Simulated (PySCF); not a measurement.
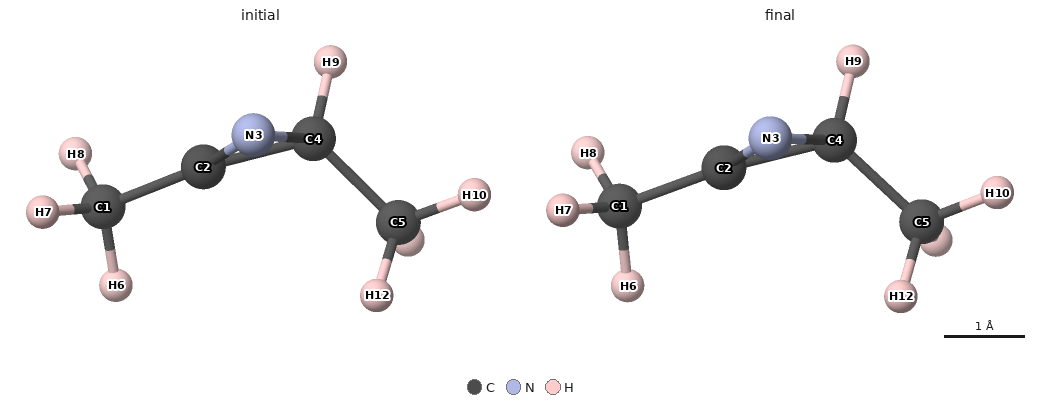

The structure of C$_{4}$H$_{7}$N before (left) and after (right) a relaxation, at one scale.

The picture is a ball-and-stick view, seen at a tilt.

The start comes from GFN2-xTB.

All numbers below come from PBE0-D3(BJ)/def2-SVP geometry optimisation, gas phase in PySCF 2.14.0, density-fitted response routines. 

Describe what moved and what it gained.

The largest move after the best rigid fit is that of an H atom, 0.11 Å. Largest moves by element: H 0.11 Å, C 0.07 Å, N 0.07 Å. Some distances before and after: C–N 1.503 → 1.519 Å, C–H 1.087 → 1.101 Å, C–C 1.457 → 1.471 Å, C–C 1.454 → 1.449 Å. Among the angles between lasting bonds that change: C–C–N 146.9° → 140.7°, C–C–C 146.2° → 151.4°. Over 3 geometry steps the energy falls by 1.23 kcal/mol. The largest force component goes from 0.87 to 0.018 eV/Å.

Time and hardware: the PBE0-D3(BJ)/def2-SVP geometry optimisation behind this (12 atoms in its input) took 13 s on one thread (processor not recorded).
